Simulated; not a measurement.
# TaH$_{5}$O$_{3}$F$_{2}$: molecular dynamics (part 1 of 3)

The run: molecular dynamics of TaH$_{5}$O$_{3}$F$_{2}$. Method and program: RKS BLYP/def2-SVP.

It belongs to a series of runs on one base structure; here: dynamics from the highest image of the converged band. Figures and captions count atoms from 1; the log counts them from 0 in places.

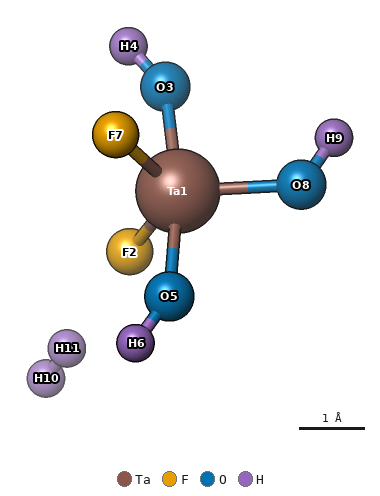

The structure as given in the input (ball-and-stick view, seen at a tilt; atoms are numbered from 1 in the order of the input). Sticks mark near contacts.

Input:
```yaml
crystal:
  periodic: [false, false, false]
  atoms:
    - { symbol: Ta, position_ang: [-0.741543, -0.394928, 0.073422] }
    - { symbol: F, position_ang: [0.903194, 0.515835, 0.469183] }
    - { symbol: O, position_ang: [-1.040145, -0.481701, 1.979171] }
    - { symbol: H, position_ang: [-1.164123, -0.027301, 2.827333] }
    - { symbol: O, position_ang: [-0.446881, 0.016744, -1.777247] }
    - { symbol: H, position_ang: [-0.324468, 0.65783, -2.495156] }
    - { symbol: F, position_ang: [-2.480893, 0.389741, -0.082813] }
    - { symbol: O, position_ang: [-0.643408, -2.2964, -0.15865] }
    - { symbol: H, position_ang: [-0.743564, -2.919831, 0.587043] }
    - { symbol: H, position_ang: [3.716267, 2.156508, 0.674096] }
    - { symbol: H, position_ang: [3.065363, 1.752503, 0.635317] }
basis:
  gaussian: { orbitals: def2-SVP }
hamiltonian:
  xc: blyp
md:
  timestep: 0.5
  n_steps: 200
  ensemble: nve
  temperature: 100.0
  initial_velocities: maxwell_boltzmann
  seed: 7011
```

Command:
```bash
dft run input.yaml --threads 4 --pin off --max-ram 5120MiB --backend cpu --events-out ev --progress --plain --runs-dir out
```

What the program printed:
```
Engine: dft, aarch64-unknown-linux-gnu
Functional definition: BLYP
  parameter beta = 0.0042
  parameter a = 0.04918
  parameter b = 0.132
  parameter c = 0.2533
  parameter d = 0.349
  exchange = b88_x(beta = beta)
  correlation = lyp_c(a = a, b = b, c = c, d = d)
1319 factors; their error is unknown
mean field evaluation 1: about -13181.6926 eV, gradient 1.1e2 eV
mean field evaluation 2: about -12919.8516 eV, gradient 3.4e2 eV
mean field evaluation 4: about -13202.7381 eV, gradient 3.4e1 eV
mean field evaluation 8: about -13204.6680 eV, gradient 4.8e-1 eV
mean field evaluation 16: about -13204.6123 eV, gradient 1.2e-3 eV
mean field -13204.61230961 eV, -485.2605519704 hartree, gradient 3.2e-5 eV, S^2 0.000000; 0 other end points of the search recorded, 0 dependent functions left out
the calculation of the forces begins
reference -13204.61275395 eV, -485.2605682995 hartree; 30, 30 occupied and 97, 97 virtual orbitals, 1319 factors
md step     0: t =     0.00 fs  T =   100.0 K  F+E_penalty+E_count = -13204.61230961 eV  E_kin = 0.116334 eV  conserved = -13204.49597561 eV  (31 SCF iters)
these checks for a lower state are left out or cut short: starts, cluster_reference, orbital_swaps, neighbouring_geometries, increment
1319 factors; their error is unknown
mean field -13204.61140493 eV, -485.2605187243 hartree, gradient 1.6e-5 eV, S^2 0.000000; 0 other end points of the search recorded, 0 dependent functions left out
the calculation of the forces begins
reference -13204.61184915 eV, -485.2605350489 hartree; 30, 30 occupied and 97, 97 virtual orbitals, 1319 factors
md step     1: t =     0.50 fs  T =    99.2 K  F+E_penalty+E_count = -13204.61140493 eV  E_kin = 0.115461 eV  conserved = -13204.49594349 eV  (32 SCF iters)
[... from here on the SCF iterations and repeated set-up lines of each step are left out, up to the last step ...]
md step     2: t =     1.00 fs  T =    97.2 K  F+E_penalty+E_count = -13204.60898397 eV  E_kin = 0.113122 eV  conserved = -13204.49586188 eV  (32 SCF iters)
md step     3: t =     1.50 fs  T =    95.0 K  F+E_penalty+E_count = -13204.60630163 eV  E_kin = 0.110525 eV  conserved = -13204.49577693 eV  (32 SCF iters)
md step     4: t =     2.00 fs  T =    93.6 K  F+E_penalty+E_count = -13204.60465728 eV  E_kin = 0.108917 eV  conserved = -13204.49574007 eV  (32 SCF iters)
md step     5: t =     2.50 fs  T =    93.6 K  F+E_penalty+E_count = -13204.60461531 eV  E_kin = 0.108842 eV  conserved = -13204.49577325 eV  (32 SCF iters)
md step     6: t =     3.00 fs  T =    94.4 K  F+E_penalty+E_count = -13204.60567288 eV  E_kin = 0.109819 eV  conserved = -13204.49585396 eV  (32 SCF iters)
md step     7: t =     3.50 fs  T =    95.1 K  F+E_penalty+E_count = -13204.60659829 eV  E_kin = 0.110666 eV  conserved = -13204.49593205 eV  (32 SCF iters)
md step     8: t =     4.00 fs  T =    94.8 K  F+E_penalty+E_count = -13204.60619185 eV  E_kin = 0.110228 eV  conserved = -13204.49596348 eV  (30 SCF iters)
md step     9: t =     4.50 fs  T =    92.9 K  F+E_penalty+E_count = -13204.60396380 eV  E_kin = 0.108029 eV  conserved = -13204.49593493 eV  (31 SCF iters)
md step    10: t =     5.00 fs  T =    89.8 K  F+E_penalty+E_count = -13204.60034898 eV  E_kin = 0.104483 eV  conserved = -13204.49586600 eV  (31 SCF iters)
md step    11: t =     5.50 fs  T =    86.5 K  F+E_penalty+E_count = -13204.59641214 eV  E_kin = 0.100618 eV  conserved = -13204.49579426 eV  (31 SCF iters)
md step    12: t =     6.00 fs  T =    83.8 K  F+E_penalty+E_count = -13204.59326928 eV  E_kin = 0.097515 eV  conserved = -13204.49575452 eV  (32 SCF iters)
md step    13: t =     6.50 fs  T =    82.3 K  F+E_penalty+E_count = -13204.59154176 eV  E_kin = 0.095778 eV  conserved = -13204.49576374 eV  (32 SCF iters)
md step    14: t =     7.00 fs  T =    81.9 K  F+E_penalty+E_count = -13204.59108886 eV  E_kin = 0.095274 eV  conserved = -13204.49581459 eV  (32 SCF iters)
md step    15: t =     7.50 fs  T =    81.9 K  F+E_penalty+E_count = -13204.59112239 eV  E_kin = 0.095243 eV  conserved = -13204.49587940 eV  (31 SCF iters)
md step    16: t =     8.00 fs  T =    81.4 K  F+E_penalty+E_count = -13204.59063867 eV  E_kin = 0.094715 eV  conserved = -13204.49592347 eV  (32 SCF iters)
md step    17: t =     8.50 fs  T =    80.0 K  F+E_penalty+E_count = -13204.58895604 eV  E_kin = 0.093033 eV  conserved = -13204.49592352 eV  (32 SCF iters)
md step    18: t =     9.00 fs  T =    77.5 K  F+E_penalty+E_count = -13204.58607306 eV  E_kin = 0.090192 eV  conserved = -13204.49588106 eV  (32 SCF iters)
md step    19: t =     9.50 fs  T =    74.6 K  F+E_penalty+E_count = -13204.58264207 eV  E_kin = 0.086820 eV  conserved = -13204.49582188 eV  (31 SCF iters)
md step    20: t =    10.00 fs  T =    72.0 K  F+E_penalty+E_count = -13204.57957363 eV  E_kin = 0.083794 eV  conserved = -13204.49577938 eV  (32 SCF iters)
md step    21: t =    10.50 fs  T =    70.3 K  F+E_penalty+E_count = -13204.57752517 eV  E_kin = 0.081751 eV  conserved = -13204.49577389 eV  (32 SCF iters)
md step    22: t =    11.00 fs  T =    69.4 K  F+E_penalty+E_count = -13204.57658649 eV  E_kin = 0.080784 eV  conserved = -13204.49580278 eV  (32 SCF iters)
md step    23: t =    11.50 fs  T =    69.2 K  F+E_penalty+E_count = -13204.57631552 eV  E_kin = 0.080470 eV  conserved = -13204.49584583 eV  (32 SCF iters)
md step    24: t =    12.00 fs  T =    68.9 K  F+E_penalty+E_count = -13204.57604703 eV  E_kin = 0.080168 eV  conserved = -13204.49587892 eV  (31 SCF iters)
md step    25: t =    12.50 fs  T =    68.2 K  F+E_penalty+E_count = -13204.57526611 eV  E_kin = 0.079379 eV  conserved = -13204.49588664 eV  (32 SCF iters)
md step    26: t =    13.00 fs  T =    67.0 K  F+E_penalty+E_count = -13204.57384807 eV  E_kin = 0.077979 eV  conserved = -13204.49586862 eV  (32 SCF iters)
md step    27: t =    13.50 fs  T =    65.5 K  F+E_penalty+E_count = -13204.57206672 eV  E_kin = 0.076229 eV  conserved = -13204.49583753 eV  (31 SCF iters)
md step    28: t =    14.00 fs  T =    64.1 K  F+E_penalty+E_count = -13204.57039957 eV  E_kin = 0.074589 eV  conserved = -13204.49581103 eV  (32 SCF iters)
md step    29: t =    14.50 fs  T =    63.1 K  F+E_penalty+E_count = -13204.56925695 eV  E_kin = 0.073455 eV  conserved = -13204.49580160 eV  (32 SCF iters)
md step    30: t =    15.00 fs  T =    62.7 K  F+E_penalty+E_count = -13204.56879005 eV  E_kin = 0.072980 eV  conserved = -13204.49581017 eV  (32 SCF iters)
md step    31: t =    15.50 fs  T =    62.8 K  F+E_penalty+E_count = -13204.56887577 eV  E_kin = 0.073049 eV  conserved = -13204.49582708 eV  (32 SCF iters)
md step    32: t =    16.00 fs  T =    63.1 K  F+E_penalty+E_count = -13204.56926102 eV  E_kin = 0.073421 eV  conserved = -13204.49584040 eV  (32 SCF iters)
md step    33: t =    16.50 fs  T =    63.5 K  F+E_penalty+E_count = -13204.56974079 eV  E_kin = 0.073895 eV  conserved = -13204.49584557 eV  (32 SCF iters)
md step    34: t =    17.00 fs  T =    63.9 K  F+E_penalty+E_count = -13204.57022704 eV  E_kin = 0.074379 eV  conserved = -13204.49584791 eV  (31 SCF iters)
md step    35: t =    17.50 fs  T =    64.3 K  F+E_penalty+E_count = -13204.57067468 eV  E_kin = 0.074820 eV  conserved = -13204.49585434 eV  (32 SCF iters)
md step    36: t =    18.00 fs  T =    64.6 K  F+E_penalty+E_count = -13204.57098491 eV  E_kin = 0.075122 eV  conserved = -13204.49586298 eV  (32 SCF iters)
md step    37: t =    18.50 fs  T =    64.6 K  F+E_penalty+E_count = -13204.57103426 eV  E_kin = 0.075171 eV  conserved = -13204.49586335 eV  (32 SCF iters)
md step    38: t =    19.00 fs  T =    64.4 K  F+E_penalty+E_count = -13204.57082439 eV  E_kin = 0.074976 eV  conserved = -13204.49584856 eV  (32 SCF iters)
md step    39: t =    19.50 fs  T =    64.3 K  F+E_penalty+E_count = -13204.57058047 eV  E_kin = 0.074756 eV  conserved = -13204.49582478 eV  (32 SCF iters)
md step    40: t =    20.00 fs  T =    64.3 K  F+E_penalty+E_count = -13204.57065819 eV  E_kin = 0.074850 eV  conserved = -13204.49580791 eV  (31 SCF iters)
md step    41: t =    20.50 fs  T =    64.9 K  F+E_penalty+E_count = -13204.57131053 eV  E_kin = 0.075500 eV  conserved = -13204.49581021 eV  (32 SCF iters)
md step    42: t =    21.00 fs  T =    65.9 K  F+E_penalty+E_count = -13204.57250149 eV  E_kin = 0.076670 eV  conserved = -13204.49583183 eV  (31 SCF iters)
md step    43: t =    21.50 fs  T =    67.1 K  F+E_penalty+E_count = -13204.57389794 eV  E_kin = 0.078035 eV  conserved = -13204.49586249 eV  (32 SCF iters)
md step    44: t =    22.00 fs  T =    68.0 K  F+E_penalty+E_count = -13204.57502368 eV  E_kin = 0.079135 eV  conserved = -13204.49588828 eV  (32 SCF iters)
md step    45: t =    22.50 fs  T =    68.4 K  F+E_penalty+E_count = -13204.57547505 eV  E_kin = 0.079577 eV  conserved = -13204.49589784 eV  (32 SCF iters)
md step    46: t =    23.00 fs  T =    68.1 K  F+E_penalty+E_count = -13204.57510615 eV  E_kin = 0.079221 eV  conserved = -13204.49588474 eV  (32 SCF iters)
md step    47: t =    23.50 fs  T =    67.3 K  F+E_penalty+E_count = -13204.57413169 eV  E_kin = 0.078281 eV  conserved = -13204.49585038 eV  (32 SCF iters)
md step    48: t =    24.00 fs  T =    66.4 K  F+E_penalty+E_count = -13204.57309797 eV  E_kin = 0.077290 eV  conserved = -13204.49580747 eV  (32 SCF iters)
md step    49: t =    24.50 fs  T =    66.1 K  F+E_penalty+E_count = -13204.57267398 eV  E_kin = 0.076895 eV  conserved = -13204.49577911 eV  (32 SCF iters)
md step    50: t =    25.00 fs  T =    66.6 K  F+E_penalty+E_count = -13204.57328986 eV  E_kin = 0.077502 eV  conserved = -13204.49578762 eV  (32 SCF iters)
md step    51: t =    25.50 fs  T =    67.9 K  F+E_penalty+E_count = -13204.57480174 eV  E_kin = 0.078965 eV  conserved = -13204.49583632 eV  (32 SCF iters)
md step    52: t =    26.00 fs  T =    69.2 K  F+E_penalty+E_count = -13204.57645070 eV  E_kin = 0.080550 eV  conserved = -13204.49590115 eV  (32 SCF iters)
md step    53: t =    26.50 fs  T =    69.9 K  F+E_penalty+E_count = -13204.57723971 eV  E_kin = 0.081298 eV  conserved = -13204.49594196 eV  (32 SCF iters)
md step    54: t =    27.00 fs  T =    69.3 K  F+E_penalty+E_count = -13204.57654205 eV  E_kin = 0.080612 eV  conserved = -13204.49593040 eV  (32 SCF iters)
md step    55: t =    27.50 fs  T =    67.6 K  F+E_penalty+E_count = -13204.57452982 eV  E_kin = 0.078659 eV  conserved = -13204.49587058 eV  (32 SCF iters)
md step    56: t =    28.00 fs  T =    65.6 K  F+E_penalty+E_count = -13204.57211298 eV  E_kin = 0.076316 eV  conserved = -13204.49579696 eV  (32 SCF iters)
md step    57: t =    28.50 fs  T =    64.2 K  F+E_penalty+E_count = -13204.57041708 eV  E_kin = 0.074665 eV  conserved = -13204.49575206 eV  (32 SCF iters)
md step    58: t =    29.00 fs  T =    63.9 K  F+E_penalty+E_count = -13204.57013354 eV  E_kin = 0.074373 eV  conserved = -13204.49576071 eV  (31 SCF iters)
md step    59: t =    29.50 fs  T =    64.7 K  F+E_penalty+E_count = -13204.57113533 eV  E_kin = 0.075318 eV  conserved = -13204.49581700 eV  (32 SCF iters)
md step    60: t =    30.00 fs  T =    65.9 K  F+E_penalty+E_count = -13204.57255980 eV  E_kin = 0.076670 eV  conserved = -13204.49589021 eV  (34 SCF iters)
md step    61: t =    30.50 fs  T =    66.5 K  F+E_penalty+E_count = -13204.57328177 eV  E_kin = 0.077340 eV  conserved = -13204.49594163 eV  (32 SCF iters)
md step    62: t =    31.00 fs  T =    65.8 K  F+E_penalty+E_count = -13204.57251484 eV  E_kin = 0.076571 eV  conserved = -13204.49594348 eV  (32 SCF iters)
md step    63: t =    31.50 fs  T =    63.9 K  F+E_penalty+E_count = -13204.57024387 eV  E_kin = 0.074352 eV  conserved = -13204.49589230 eV  (32 SCF iters)
md step    64: t =    32.00 fs  T =    61.4 K  F+E_penalty+E_count = -13204.56727466 eV  E_kin = 0.071462 eV  conserved = -13204.49581265 eV  (31 SCF iters)
md step    65: t =    32.50 fs  T =    59.4 K  F+E_penalty+E_count = -13204.56484727 eV  E_kin = 0.069100 eV  conserved = -13204.49574699 eV  (32 SCF iters)
md step    66: t =    33.00 fs  T =    58.7 K  F+E_penalty+E_count = -13204.56397709 eV  E_kin = 0.068244 eV  conserved = -13204.49573304 eV  (32 SCF iters)
md step    67: t =    33.50 fs  T =    59.4 K  F+E_penalty+E_count = -13204.56487797 eV  E_kin = 0.069098 eV  conserved = -13204.49577970 eV  (32 SCF iters)
md step    68: t =    34.00 fs  T =    61.0 K  F+E_penalty+E_count = -13204.56682709 eV  E_kin = 0.070967 eV  conserved = -13204.49586033 eV  (32 SCF iters)
md step    69: t =    34.50 fs  T =    62.4 K  F+E_penalty+E_count = -13204.56857451 eV  E_kin = 0.072646 eV  conserved = -13204.49592880 eV  (31 SCF iters)
md step    70: t =    35.00 fs  T =    62.8 K  F+E_penalty+E_count = -13204.56905176 eV  E_kin = 0.073105 eV  conserved = -13204.49594720 eV  (32 SCF iters)
md step    71: t =    35.50 fs  T =    61.9 K  F+E_penalty+E_count = -13204.56795921 eV  E_kin = 0.072053 eV  conserved = -13204.49590625 eV  (32 SCF iters)
md step    72: t =    36.00 fs  T =    60.2 K  F+E_penalty+E_count = -13204.56591360 eV  E_kin = 0.070085 eV  conserved = -13204.49582870 eV  (32 SCF iters)
md step    73: t =    36.50 fs  T =    58.7 K  F+E_penalty+E_count = -13204.56409857 eV  E_kin = 0.068342 eV  conserved = -13204.49575664 eV  (32 SCF iters)
md step    74: t =    37.00 fs  T =    58.4 K  F+E_penalty+E_count = -13204.56361527 eV  E_kin = 0.067886 eV  conserved = -13204.49572935 eV  (31 SCF iters)
md step    75: t =    37.50 fs  T =    59.4 K  F+E_penalty+E_count = -13204.56487802 eV  E_kin = 0.069116 eV  conserved = -13204.49576207 eV  (31 SCF iters)
md step    76: t =    38.00 fs  T =    61.5 K  F+E_penalty+E_count = -13204.56738327 eV  E_kin = 0.071547 eV  conserved = -13204.49583671 eV  (32 SCF iters)
md step    77: t =    38.50 fs  T =    63.7 K  F+E_penalty+E_count = -13204.56999040 eV  E_kin = 0.074079 eV  conserved = -13204.49591127 eV  (31 SCF iters)
md step    78: t =    39.00 fs  T =    65.0 K  F+E_penalty+E_count = -13204.57156725 eV  E_kin = 0.075624 eV  conserved = -13204.49594361 eV  (31 SCF iters)
md step    79: t =    39.50 fs  T =    65.1 K  F+E_penalty+E_count = -13204.57163362 eV  E_kin = 0.075717 eV  conserved = -13204.49591649 eV  (32 SCF iters)
md step    80: t =    40.00 fs  T =    64.3 K  F+E_penalty+E_count = -13204.57062248 eV  E_kin = 0.074774 eV  conserved = -13204.49584806 eV  (32 SCF iters)
md step    81: t =    40.50 fs  T =    63.5 K  F+E_penalty+E_count = -13204.56960022 eV  E_kin = 0.073820 eV  conserved = -13204.49578026 eV  (32 SCF iters)
md step    82: t =    41.00 fs  T =    63.5 K  F+E_penalty+E_count = -13204.56962596 eV  E_kin = 0.073874 eV  conserved = -13204.49575150 eV  (32 SCF iters)
md step    83: t =    41.50 fs  T =    64.8 K  F+E_penalty+E_count = -13204.57116187 eV  E_kin = 0.075389 eV  conserved = -13204.49577328 eV  (32 SCF iters)
md step    84: t =    42.00 fs  T =    67.1 K  F+E_penalty+E_count = -13204.57388826 eV  E_kin = 0.078061 eV  conserved = -13204.49582735 eV  (32 SCF iters)
md step    85: t =    42.50 fs  T =    69.7 K  F+E_penalty+E_count = -13204.57697311 eV  E_kin = 0.081091 eV  conserved = -13204.49588194 eV  (32 SCF iters)
md step    86: t =    43.00 fs  T =    71.9 K  F+E_penalty+E_count = -13204.57955918 eV  E_kin = 0.083648 eV  conserved = -13204.49591117 eV  (31 SCF iters)
md step    87: t =    43.50 fs  T =    73.3 K  F+E_penalty+E_count = -13204.58117203 eV  E_kin = 0.085267 eV  conserved = -13204.49590511 eV  (31 SCF iters)
md step    88: t =    44.00 fs  T =    73.9 K  F+E_penalty+E_count = -13204.58188356 eV  E_kin = 0.086013 eV  conserved = -13204.49587009 eV  (32 SCF iters)
md step    89: t =    44.50 fs  T =    74.3 K  F+E_penalty+E_count = -13204.58221525 eV  E_kin = 0.086391 eV  conserved = -13204.49582446 eV  (32 SCF iters)
```

Timing: the BLYP/def2-SVP dynamics run behind this (11 atoms in its input) took 4.4 min of wall time on 4 threads of Arm Neoverse V2, with a peak memory of 0.18 GiB. The host was shared with other jobs. The program was a development build.
